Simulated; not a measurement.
# SrAl: what a guessed cell relaxes into, part 2 of 2

The task: take a trial cell of SrAl to zero force and stress.

DFT PBE, scalar-relativistic, plane waves, PAW. The steps go on from the part before.

## Step 4: Another rough relaxation

The end of the coarse run is made exact in the group found at a tolerance of 0.06 Å and reduced to its primitive cell.

input.yaml

```yaml
crystal:
  lattice:
    - [3.6670129823, 0.0, 0.0]
    - [-1.8335064912, 3.1757263987, 0.0]
    - [0.0, 0.0, 6.5471013402]
  atoms:
    - { symbol: Sr, position: [0.0, 0.0, 0.0] }
    - { symbol: Al, position: [0.0, 0.0, 0.5] }
basis:
  ecutwfc: 420
kpoints:
  mp_grid: { grid: [6, 6, 4] }
hamiltonian:
  xc: pbe
scf:
  occupations: { method: gaussian, width: 0.1 }
  lower_state_search: "off"
output:
  forces: true
  stress: true
  eigenvalues: true
relax:
  adjacent_minimum: "off"
  f_tol: 0.04
  max_steps: 70
  cell: { stress_tol: 0.4 }
```

On the command line:

```bash
dft run input.yaml --threads 1 --pin off --max-ram 2048MiB --backend cpu --events-out ev --progress --plain --runs-dir out
```

What it wrote, shortened:

```text
[...]
relax step   3: F+E_penalty+E_count = -4080.22759065 eV  Δ(F+E_penalty+E_count) = +3.761e-6 eV  max|allowed force component| = 1.210e-30 eV/Å  Δτ_max = 0.0000 Å  P = -0.164 GPa  Ω = 76.047 Å³  stress off target by 2.70e-1 GPa  SCF on the basis re-selected at this cell (its energy is not [...]
SCF converged after 5 iterations
Free energy (F): -4080.227591 eV
[...]
E sigma→0 (E₀):  -4080.221592 eV
Entropy (-TS):   -0.011998 eV (-5.999 meV/atom)
Fermi energy:    4.730962 eV
[...]
--- Forces (eV/Å), atoms counted from 1 ---
  atom   1  Sr    -0.00000000     0.00000000     0.00000000
  atom   2  Al     0.00000000    -0.00000000     0.00000000
[...]
--- Stress (GPa, compression-positive) ---
       -0.269847       0.000000      -0.000000
        0.000000      -0.269847       0.000000
       -0.000000       0.000000       0.048373
  P = ⅓ Tr σ = -0.1638 GPa (-1.638 kbar)
--- Band table (eV; the first three rows and the last of 21) ---
  k-point 0: bands = ["-31.3653", "-13.3547", "-13.1124", "-13.1124", "-1.2771", "2.8781", "3.7005", "7.7745", "7.7745", "7.9116", "10.0229"]
[...]
--- Relaxed structure (2 steps of the walk, 2 accepted, 1 SCFs on fresh bases) ---
  F+E_penalty+E_count = -4080.22759065 eV   max|allowed force component| = 1.210e-30 eV/Å   (the final SCF, on the basis selected at the relaxed cell)
  cell:  # Å, volume = 76.0468 Å³
    - [3.6530918231656613, 2.875799684414343e-11, -4.370470312105325e-46]
    - [-1.8265459116077356, 3.1636703212042936, -4.807959271991327e-35]
    - [0.0, -9.912124862649903e-35, 6.580048835247673]
  atoms:
    - { symbol: Sr, position: [1.3385401908653785e-50, 1.122164139067838e-50, 1.4287342391028437e-101] }
    - { symbol: Al, position: [-1.3363823550460978e-50, -1.0691058840368783e-50, 0.5000000000000001] }
```

It took 2.2 s on 1 thread of Intel Xeon 6975P-C (Granite Rapids), shared host; peak memory 0.35 GiB.

## Step 5: Final relaxation

The end of the coarse run is made exact in the group found at a tolerance of 0.06 Å and reduced to its primitive cell.

input.yaml

```yaml
crystal:
  lattice:
    - [3.6530918232, 0.0, 0.0]
    - [-1.8265459116, 3.1636703212, 0.0]
    - [0.0, 0.0, 6.5800488352]
  atoms:
    - { symbol: Sr, position: [0.0, 0.0, 0.0] }
    - { symbol: Al, position: [0.0, 0.0, 0.5] }
basis:
  ecutwfc: 420
kpoints:
  mp_grid: { grid: [18, 18, 8] }
hamiltonian:
  xc: pbe
scf:
  occupations: { method: gaussian, width: 0.1 }
output:
  forces: true
  stress: true
  eigenvalues: true
  write_density: true
  write_potential: true
  elf: true
  volumetric_format: npy
relax:
  adjacent_minimum: "off"
  f_tol: 0.01
  max_steps: 80
  cell: { stress_tol: 0.05 }
```

On the command line:

```bash
dft run input.yaml --threads 1 --pin off --max-ram 2048MiB --backend cpu --events-out ev --progress --plain --runs-dir out
```

What it wrote, shortened:

```text
Warning: RAYON_NUM_THREADS=1 ignored (pool sized by the plan → 1); use --threads N
[...]
[... 4 set-up lines as earlier in the session ...]
[...]
Crystal: 2 atoms, lattice volume = 76.047 Å³
Basis set: ecut = 420 eV, 1497 PW (Γ), exchange–correlation on 50×50×90 points (8 copies of the dense FFT grid, shifted against one another)
Bands: 11, of which v1, the nominal top of the filled ones, is band 7 counted from 1 (6 counted from 0)
[... 1 set-up line as earlier in the session ...]
Space group: P6/mmm (ITA 191), of the structure as read, at distance tolerance 4.2e-5 Å
k-points: 185 of 2592
[...]
SCF iter   1: F=—  HF=-4080.231255 eV  |F-HF|=—  |Δ(HF+E_count)|=         —  Δρ=3.75e-3  dr2=9.05e-2  ethr=1.77e-3  ⟨swp⟩=9.8  Hψ=17882  notcnv=0
[...]
--- Stress (GPa, compression-positive) ---
       -0.015915       0.000000      -0.000000
       -0.000000      -0.015915       0.000000
        0.000000       0.000000      -0.020651
  P = ⅓ Tr σ = -0.0175 GPa (-0.175 kbar)
--- Band table (eV; the first three rows and the last of 185) ---
  k-point 0: bands = ["-31.3183", "-13.3091", "-13.0597", "-13.0597", "-1.2777", "2.9020", "3.7080", "7.8204", "7.8204", "7.9198", "10.0866"]
[...]
--- Relaxed structure (3 steps of the walk, 3 accepted, 1 SCFs on fresh bases) ---
  F+E_penalty+E_count = -4080.21858486 eV   max|allowed force component| = 2.054e-33 eV/Å   (the final SCF, on the basis selected at the relaxed cell)
  cell:  # Å, volume = 75.8423 Å³
    - [3.6451695699503737, 3.321269327161847e-33, 3.5047367894333045e-20]
    - [-1.8225847849751868, 3.1568094486790206, -1.7523683947165755e-20]
    - [6.312827693711913e-20, 1.5952962896764674e-33, 6.59090696041351]
  atoms:
    - { symbol: Sr, position: [7.3956372539473e-38, 7.926620118881661e-38, 3.5373746401666845e-74] }
    - { symbol: Al, position: [0.0, -7.926620118884655e-38, 0.5000000000000001] }
```

It took 19 s on 1 thread of Intel Xeon 6975P-C (Granite Rapids), shared host; peak memory 0.49 GiB.

Step by step:

```csv
step,E - E(step 1) (eV/cell),largest force component (eV/Å),pressure (GPa),volume (Å³)
1,0.0000,0.0000,-0.01,76.05
2,-0.0001,0.0000,-0.03,76.02
3,-0.0001,0.0000,-0.02,75.84
4,-0.0001,0.0000,-0.02,75.84
```

Step 1 is the start. Step 4 repeats the geometry before it on a plane-wave basis chosen anew for that cell, so its energy need not be comparable with the rows above.

|  | before | after | change |
| --- | --- | --- | --- |
| a (Å) | 3.653 | 3.645 | -0.2 % |
| b (Å) | 3.653 | 3.645 | -0.2 % |
| c (Å) | 6.580 | 6.591 | +0.2 % |
| volume (Å³/atom) | 38.02 | 37.92 | -0.3 % |
| shortest distance (Å) | 3.290 | 3.295 | +0.2 % |
| space group (0.01 Å) | P6/mmm | P6/mmm | same |

The run keeps the 24 symmetry operations of the start, so it could not have lowered the symmetry.

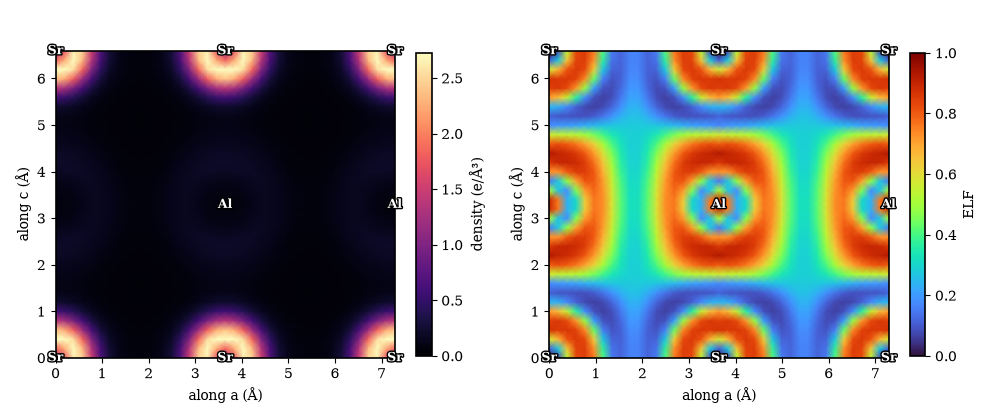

Density (left) and ELF (right) in a lattice plane of the grid's cell (edges 3.65 and 6.59 Å, at 0.000 of the third edge), which holds Sr and Al. Only atoms in the plane are labelled. Both are smooth fields of the valence electrons: close to the nuclei they are not physical.

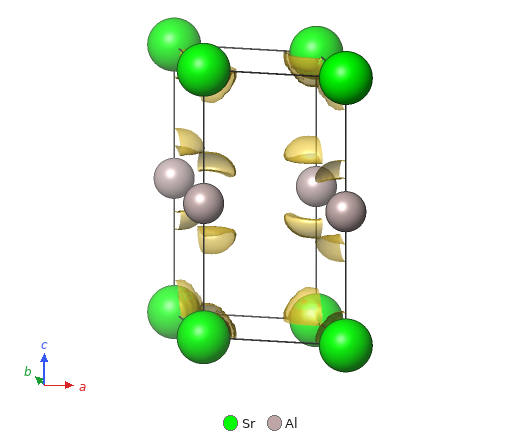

Surface of ELF = 0.85, drawn in one cell.

The highest ELF values outside the cores: 0.93 on the Al–Sr line, 1.1 Å from Al.

## Step 6: Summary of results

The summary covers parts 1 to 2. Changes of volume or cell count from the first structure of part 1.

| quantity | value |
| --- | --- |
| symmetry at the end (tolerance 0.05 Å) | space group P6/mmm (No. 191) |
| conventional cell | a = 3.645 Å, b = 3.645 Å, c = 6.591 Å, α = 90.00°, β = 90.00°, γ = 120.00° |
| volume | 37.92 Å³/atom |
| energy over the elements | +0.76 eV/atom |
| gap on the mesh | none (metal) |

The space group P6/mmm (No. 191) is kept, and the volume per atom grows by 8.6 % from the first guess. The formation energy is positive, so the separate elements lie lower. No finished test with a distortion of lower symmetry is shown, so the end may be a saddle point.
